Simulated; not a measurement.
**VCrCoCuPd: random occupations of a lattice**

The task, for VCrCoCuPd: see how the arrangement of the elements on one lattice changes energy, volume and gap.

All numbers below are computed with an electronic-structure code (DFT PBE, scalar-relativistic, plane waves, PAW).

### 1 Starting point

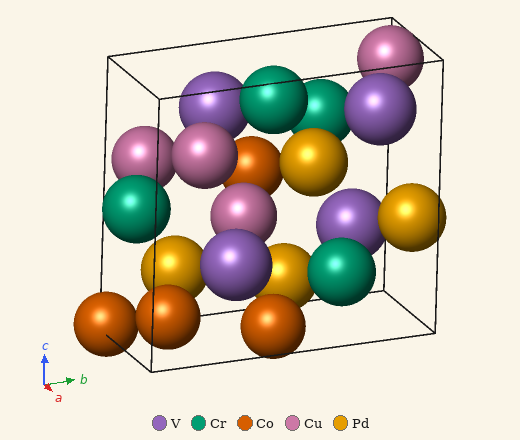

Start, viewed slightly off an axis; vanadium purple, chromium teal, cobalt orange, copper pink, palladium amber. Each atom of the cell is drawn once.

The sites of an ideal bcc lattice, at a guessed lattice constant, take 4 Cr, 4 V, 4 Cu, 4 Co, 4 Pd (sublattices apart by semicolons), with a shake of 0.02 Å. Warren-Cowley parameters of the first shell (negative: unlike neighbours preferred): Co-Cr -0.09, Co-Cu -0.25, Co-Pd -0.41, Co-V +0.38, Cr-Cu -0.09, Cr-Pd -0.25. In a cell this small the draw can fall short of the order aimed at.

Coordinates:

```cif
data_structure
_symmetry_space_group_name_H-M 'P 1'
_symmetry_Int_Tables_number 1
_cell_length_a 6.4066
_cell_length_b 6.4066
_cell_length_c 6.4066
_cell_angle_alpha 80.915
_cell_angle_beta 80.915
_cell_angle_gamma 80.915
_cell_volume 254.00
loop_
_atom_site_label
_atom_site_type_symbol
_atom_site_fract_x
_atom_site_fract_y
_atom_site_fract_z
_atom_site_occupancy
V1 V 0.79730 0.30333 0.29877 1
V2 V 0.29904 0.80205 0.29726 1
V3 V 0.29517 0.30506 0.79591 1
V4 V 0.79807 0.79649 0.79855 1
Cr1 Cr 0.69682 0.69558 0.20133 1
Cr2 Cr 0.50111 0.99994 0.50027 1
Cr3 Cr 0.20257 0.69736 0.70485 1
Cr4 Cr 0.89685 0.40041 0.90470 1
Co1 Co 0.99618 0.99912 0.00002 1
Co2 Co 0.50242 0.49532 0.00043 1
Co3 Co 0.59444 0.10554 0.10416 1
Co4 Co 0.00055 0.49591 0.49904 1
Cu1 Cu 0.39553 0.39971 0.40150 1
Cu2 Cu 0.09369 0.10004 0.60497 1
Cu3 Cu 0.69909 0.19873 0.69892 1
Cu4 Cu 0.39712 0.90149 0.90647 1
Pd1 Pd 0.10170 0.60276 0.10146 1
Pd2 Pd 0.20196 0.19841 0.20283 1
Pd3 Pd 0.90001 0.90072 0.40302 1
Pd4 Pd 0.59903 0.60362 0.60079 1
```

### 2 Relaxing on a coarse mesh

A cheap relaxation: coarse mesh, no symmetry, loose thresholds.

Input file input.yaml:

```yaml
crystal:
  lattice:
    - [-4.40929509, 4.40929509, -1.46976503]
    - [-4.40929509, -1.46976503, 4.40929509]
    - [1.46976503, 4.40929509, 4.40929509]
  atoms:
    - { symbol: V, position: [0.7973040199, 0.3033258518, 0.2987731699] }
    - { symbol: V, position: [0.2990392048, 0.8020482348, 0.2972573285] }
    - { symbol: V, position: [0.295174764, 0.3050571303, 0.7959086709] }
    - { symbol: V, position: [0.7980670731, 0.7964875537, 0.7985496314] }
    - { symbol: Cr, position: [0.6968226308, 0.6955794911, 0.2013277208], spin: -3.0 }
    - { symbol: Cr, position: [0.5011089542, 0.9999427543, 0.5002723866], spin: -3.0 }
    - { symbol: Cr, position: [0.2025693303, 0.6973571903, 0.7048478858], spin: 3.0 }
    - { symbol: Cr, position: [0.8968506246, 0.4004090587, 0.904701234], spin: -3.0 }
    - { symbol: Co, position: [0.9961769183, 0.9991240272, 2.32351e-05], spin: 3.0 }
    - { symbol: Co, position: [0.502415837, 0.4953202086, 0.0004325859], spin: 3.0 }
    - { symbol: Co, position: [0.5944415048, 0.1055440005, 0.1041572785], spin: 3.0 }
    - { symbol: Co, position: [0.0005457701, 0.4959128183, 0.4990351299], spin: 3.0 }
    - { symbol: Cu, position: [0.3955274635, 0.3997082178, 0.4015022496] }
    - { symbol: Cu, position: [0.0936947135, 0.1000432993, 0.6049722549] }
    - { symbol: Cu, position: [0.6990905748, 0.1987343913, 0.6989227312] }
    - { symbol: Cu, position: [0.3971226978, 0.9014922247, 0.9064705637] }
    - { symbol: Pd, position: [0.1016971, 0.602763093, 0.1014601755] }
    - { symbol: Pd, position: [0.2019642618, 0.1984051783, 0.2028274322] }
    - { symbol: Pd, position: [0.9000144294, 0.9007225796, 0.403019175] }
    - { symbol: Pd, position: [0.5990260272, 0.6036211464, 0.6007882223] }
  symmetry: { detect: false }
basis:
  ecutwfc: 420
kpoints:
  mp_grid: { grid: [2, 2, 2], shift: [0.5, 0.5, 0.5] }
hamiltonian:
  xc: pbe
scf:
  occupations: { method: gaussian, width: 0.1 }
  lower_state_search: "off"
output:
  forces: true
  stress: true
  eigenvalues: true
  populations: true
magnetization:
  spin_polarized: true
relax:
  adjacent_minimum: "off"
  f_tol: 0.04
  max_steps: 50
  cell: { stress_tol: 0.3 }
```

Started as:

```console
dft run input.yaml --threads 4 --pin off --max-ram 9216MiB --backend cpu --events-out ev --progress --plain --runs-dir out
```

Output:

```text
Warning: RAYON_NUM_THREADS=4 ignored (pool sized by the plan → 4); use --threads N
Engine: dft, aarch64-unknown-linux-gnu
Pseudopotentials: kind: paw
Pseudopotential: V, paw, valence charge 13, recommended cutoff 420 eV (normal), V.paw
Pseudopotential: Cr, paw, valence charge 14, recommended cutoff 420 eV (normal), Cr.paw
Pseudopotential: Co, paw, valence charge 17, recommended cutoff 420 eV (normal), Co.paw
Pseudopotential: Cu, paw, valence charge 19, recommended cutoff 420 eV (normal), Cu.paw
Pseudopotential: Pd, paw, valence charge 18, recommended cutoff 420 eV (normal), Pd.paw
Functional definition: PBE
  parameter kappa = 0.804
  parameter beta = 0.06672455060314922
  exchange = pbe_x(kappa = kappa, mu = beta*pi^2/3)
  correlation = pbe_c(beta = beta)
Crystal: 20 atoms, lattice volume = 254.000 Å³
Basis set: ecut = 420 eV, 5001 PW (Γ), exchange–correlation on 90×90×90 points (8 copies of the dense FFT grid, shifted against one another)
Bands: 209, of which v1, the nominal top of the filled ones, is band 162 counted from 1 (161 counted from 0)
Symmetry: 1 space group operations
k-points: 4 of 8 (time reversal used)
Non-local potential: V, projectors of the file, l = 0: 3, l = 1: 2, l = 2: 3, l = 3: 1
Non-local potential: Cr, projectors of the file, l = 0: 3, l = 1: 2, l = 2: 3, l = 3: 1
Non-local potential: Co, projectors of the file, l = 0: 3, l = 1: 2, l = 2: 3, l = 3: 1
Non-local potential: Cu, projectors of the file, l = 0: 3, l = 1: 2, l = 2: 3, l = 3: 1
Non-local potential: Pd, projectors of the file, l = 0: 2, l = 1: 2, l = 2: 2, l = 3: 1
PAW form: soft (Blöchl's): semilocal exchange-correlation on the pseudo side does not see the compensation charge
PAW one-centre angular grid: V, 590 points (default); XC on 64 Gauss nodes
PAW one-centre angular grid: Cr, 590 points (default); XC on 64 Gauss nodes
PAW one-centre angular grid: Co, 590 points (default); XC on 64 Gauss nodes
PAW one-centre angular grid: Cu, 590 points (default); XC on 64 Gauss nodes
PAW one-centre angular grid: Pd, 590 points (default); XC on 64 Gauss nodes
Initial density: superposition of atomic densities (chi_scale 0.1, normalization cell)
Starting moments: Σ|m| = 24 μB on 8 of 20 sites
Initial wavefunctions: pseudopotential atomic-orbital guess
Functional: x = pbe(κ = 0.804, μ = 0.2195149727645171), c = pbe(β = 0.06672455060314922)
SCF iter   1: F=—  HF=-100114.625182 eV  |F-HF|=—  |Δ(HF+E_count)|=         —  Δρ=3.68e-1 (↑2.30e-1 ↓3.68e-1)  dr2=9.27e2  dr2_m=5.72e1  M=-0.651 μB ∫|m|=7.839 μB  β_m=0.30  ethr=3.10e-3  ⟨swp⟩=4.8  Hψ=4775  notcnv=0  defer=48
preconditioner: auto → Kerker (q_TF=auto, 2.841 Å⁻¹)  [metal: Δε(μ)=0.023 eV  Ē_g=6.323 eV  σ=0.100 eV  W_gap=0.13  n_scr=92 (ndim 8)  ℏωp=29.8 eV  f_vac=0.000  D(μ)=29.87/eV (n_scr^D=414)]
spin=Collinear: Kerker preconditioning applied to the charge; magnetization (m = ρ↑ − ρ↓) channel mixes plain (no charge-response kernel on spin).
SCF iter   2: F=—  HF=-100089.993485 eV  |F-HF|=—  |Δ(HF+E_count)|=    2.46e1  Δρ=2.40e-1 (↑2.40e-1 ↓2.22e-1)  dr2=4.77e2  dr2_m=2.44e0  M=7.509 μB ∫|m|=19.869 μB  β_m=0.30  ethr=3.10e-3  ⟨swp⟩=4.0  Hψ=4131  notcnv=0  defer=269
SCF iter   3: F=—  HF=-100062.117570 eV  |F-HF|=—  |Δ(HF+E_count)|=    2.79e1  Δρ=2.21e-1 (↑8.38e-2 ↓2.21e-1)  dr2=1.59e2  dr2_m=3.59e1  M=-1.228 μB ∫|m|=11.574 μB  β_m=0.30  ethr=3.10e-3  ⟨swp⟩=3.0  Hψ=3401  notcnv=0  defer=275
SCF iter   4: F=—  HF=-100053.905209 eV  |F-HF|=—  |Δ(HF+E_count)|=    8.21e0  Δρ=7.33e-2 (↑7.33e-2 ↓4.61e-2)  dr2=1.28e1  dr2_m=4.51e0  M=3.586 μB ∫|m|=18.181 μB  β_m=0.30  ethr=3.10e-3  ⟨swp⟩=2.4  Hψ=2423  notcnv=0  defer=277
SCF iter   5: F=—  HF=-100052.594047 eV  |F-HF|=—  |Δ(HF+E_count)|=    1.31e0  Δρ=8.25e-2 (↑5.17e-2 ↓8.25e-2)  dr2=1.46e1  dr2_m=8.76e0  M=1.113 μB ∫|m|=17.576 μB  β_m=0.30  ethr=3.10e-3  ⟨swp⟩=3.1  Hψ=2670  notcnv=0  defer=266
[... 97 lines left out ...]
[... 150 lines left out ...]
relax step   5: F+E_penalty+E_count = -100054.65135579 eV  Δ(F+E_penalty+E_count) = -2.097e-1 eV  max|allowed force component| = 3.863e-1 eV/Å  Δτ_max = 0.2000 Å  P = +0.182 GPa  Ω = 257.227 Å³  energy of the carried Pulay correction = -2.082e-3 eV  (42 SCF iters, dr2 threshold 2.00e-6 eV, accepted)
[... 164 lines left out ...]
relax step   8: F+E_penalty+E_count = -100055.34318596 eV  Δ(F+E_penalty+E_count) = -3.991e-1 eV  max|allowed force component| = 5.826e-1 eV/Å  Δτ_max = 0.1302 Å  P = +0.830 GPa  Ω = 254.375 Å³  energy of the carried Pulay correction = -2.433e-4 eV  (62 SCF iters, dr2 threshold 2.00e-6 eV, accepted)
[... 5 lines left out ...]
spin=Collinear: Kerker preconditioning applied to the charge; magnetization (m = ρ↑ − ρ↓) channel mixes plain (no charge-response kernel on spin).
[... 21 lines left out ...]
Step cancelled. What follows is not a result of the run: it is the report of the last solve that finished, which converged after 62 SCF iterations.
Magnetization: 4.0703 μB (164.0352 up, 159.9648 down)
Absolute magnetization: 11.0553 μB (∫|ρ↑−ρ↓|, with the PAW one-centre terms)
Spin contamination: 2.8330 ħ² per cell (⟨S²⟩ above its minimum at these occupations)
Per-site moments (μB) at R_I (Å): [(-0.050008658228528395, 0.9633748667698772), (-0.2939133175012525, 0.9923100739881887), (-0.1857859030180789, 0.9489620449803986), (-0.05636488225102306, 1.022812587736003), (1.2091948191737876, 0.9923100739881887), (-2.1322510701621002, 1.035405103518864), (2.104652693064948, 1.0234235569738226), (0.29031385628663314, 0.9633748667698772), (0.996586179017944, 1.0203462876214062), (0.764625920892982, 1.011298603728291), (0.8028312910021909, 0.9999921999976573), (0.6016019419362636, 0.9489620449803986), (-0.0006225908318559531, 1.0451153934624613), (0.010095537607440063, 1.0203462876214062), (-0.011894371316279925, 1.0486691027308133), (0.015641362381630712, 1.0231015545619953), (0.04961740085766637, 1.0306513195223999), (0.014450919676404416, 1.05861276442031), (-0.0037725388217176243, 1.0787418413887375), (0.024135377743029107, 1.0538458028256248)]
Free energy (F): -100055.343186 eV
Harris-Foulkes:  -100055.343186 eV  (|F-HF|=4.81e-7)
Internal energy: -100055.238405 eV  (E = F + TS)
E sigma→0 (E₀):  -100055.290795 eV
Entropy (-TS):   -0.104781 eV (-5.239 meV/atom)
Fermi energy:    18.189684 eV
--- Per-component energies (eV) ---
  E_band       = -4241.989502
  E_kinetic    = 7787.944190
  E_local      = -44924.033940  (includes V_loc(G=0)·N_el)
  E_nonlocal   = 4359.257710
  E_hartree    = 19425.542041
  E_xc         = -2754.171817
  E_vxc        = -3510.001727  (∫ρ·V_xc dr)
  E_paw        = -36930.721305  (= ΣΔE_a)
  E_vpaw       = -6806.233392  (= ΣTr[D̂ρ^β])
  E_aug_tail   = 0.007191  (compensation charges beyond the density's cutoff)
  E_ewald      = -47019.062475
  E_smearing   = -0.104781  (= −TS)
  E_closure    = -0.000000  (closes the sum)
  Σ components = -100055.343186   (vs F -100055.343186, Δ=0.00e0)
--- Forces (eV/Å), atoms counted from 1 ---
  atom   1  V     -0.07257034    -0.02761525     0.09298637
  atom   2  V      0.20003587     0.01528955     0.13011311
  atom   3  V     -0.25061836     0.10253424     0.36664950
  atom   4  V      0.01524052     0.04409961    -0.32168873
  atom   5  Cr    -0.52801159     0.44928739     0.58263742
  atom   6  Cr    -0.12072670     0.26139095    -0.24676792
  atom   7  Cr     0.27426153    -0.34116685    -0.18132594
  atom   8  Cr     0.19316039    -0.02683331    -0.16374024
  atom   9  Co     0.24305821    -0.10854402    -0.03294931
  atom  10  Co     0.13646711     0.09658315    -0.20489643
  atom  11  Co    -0.18851935    -0.16679392    -0.03392485
  atom  12  Co    -0.03365246    -0.20355165     0.13553946
  atom  13  Cu     0.12866039     0.17735581    -0.01313872
  atom  14  Cu    -0.18926996     0.38961653    -0.02595493
  atom  15  Cu     0.15773214     0.17145146    -0.26673035
  atom  16  Cu    -0.18949606    -0.56459370     0.00221055
  atom  17  Pd     0.12838157    -0.17428510    -0.16131008
  atom  18  Pd    -0.20016464    -0.06784970    -0.08991510
  atom  19  Pd     0.20293833     0.12885932     0.29369917
  atom  20  Pd     0.09289328    -0.15503751     0.13854076
  max |Σ_I F_I| component: 2.00e-4 eV/Å
--- Stress (GPa, compression-positive) ---
       -0.645993      -0.439990      -1.428678
       -0.439980       1.715769       0.807077
       -1.428674       0.807083       1.109549
  P = ⅓ Tr σ = 0.7264 GPa (7.264 kbar)
--- Band table (eV; the first three rows and the last of 8) ---
[... 4 lines left out ...]
End of that report.
Error: SIGTERM received: cancelled by the caller after 22 completed SCF iterations
```

It took 9.4 min on 4 threads of Arm Neoverse V2, shared host.

Relaxation path:

```
step  energy from step 1 (eV/cell)  largest force component (eV/Å)  pressure (GPa)  volume (Å³)
   1                        0.0000                          1.3491            4.50       254.00
   2                       -0.6530                          0.8654           -0.33       259.54
   3                       -0.9953                          0.3545            2.11       253.95
   4                       -1.1054                          0.3158            0.26       256.72
   5                       -1.3150                          0.3863            0.18       257.23
   6                       -1.4375                          0.3532           -1.21       259.13
   7                       -1.6078                          0.3156           -0.54       257.61
   8                       -2.0069                          0.5826            0.83       254.37
```

Step 1 is the start. The job hit its time limit at 8 steps, unconverged.

| input's cell | before | last step | change |
| --- | --- | --- | --- |
| a (Å) | 6.407 | 6.340 | -1.0 % |
| b (Å) | 6.407 | 6.800 | +6.1 % |
| c (Å) | 6.407 | 6.206 | -3.1 % |
| α (°) | 80.92 | 78.76 | -2.15° |
| β (°) | 80.92 | 85.27 | +4.35° |
| γ (°) | 80.92 | 75.94 | -4.98° |
| volume (Å³/atom) | 12.70 | 12.72 | +0.1 % |

Largest move: Co12, 0.55 Å, apart from the change of the cell.

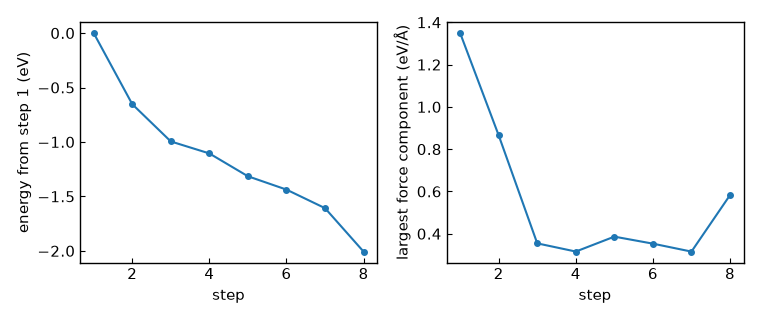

How energy and force went from step to step.

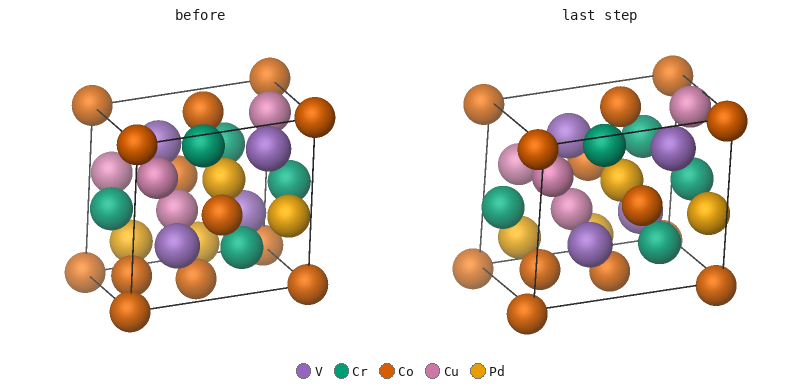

Before and after, at one scale, seen slightly off an axis. One cell is drawn; atoms on the faces stand again on the opposite ones.

(Continued in part 2 of 2.)
